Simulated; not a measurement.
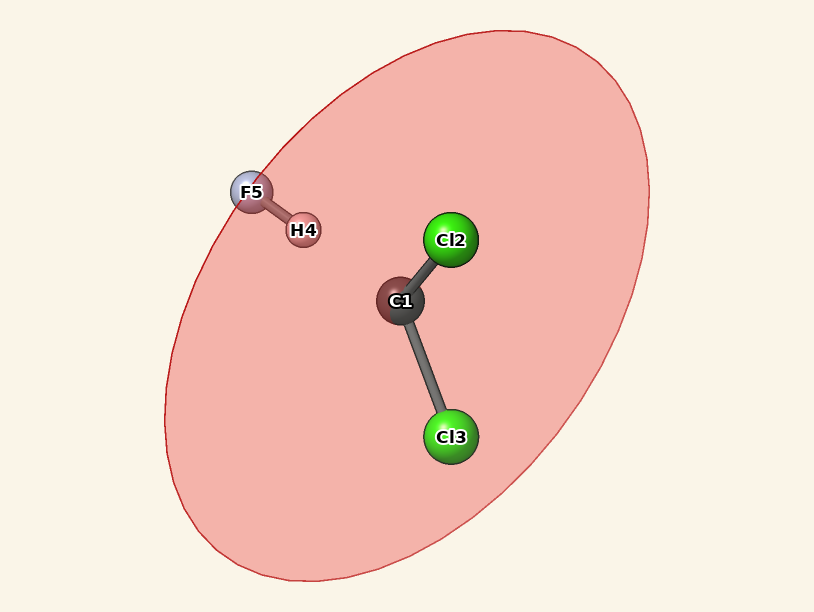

A disc through the centre of mass is drawn in. Atoms fade into the background with distance from the viewer. The geometry was computed by an optimisation with PBE0-D4/def2-TZVP.

> Is the plane of the disc a mirror plane of the structure?

No. The point group is C2v, with 1 C2 axis and 2 mirror planes, and this plane isn't one of its mirror planes.

Cost: the PBE0-D4/def2-TZVP run behind this (5 atoms in its input) took 21 s of wall time on 2 threads of Arm Neoverse V1. The host was shared, so the time is rough. The program was a development build.
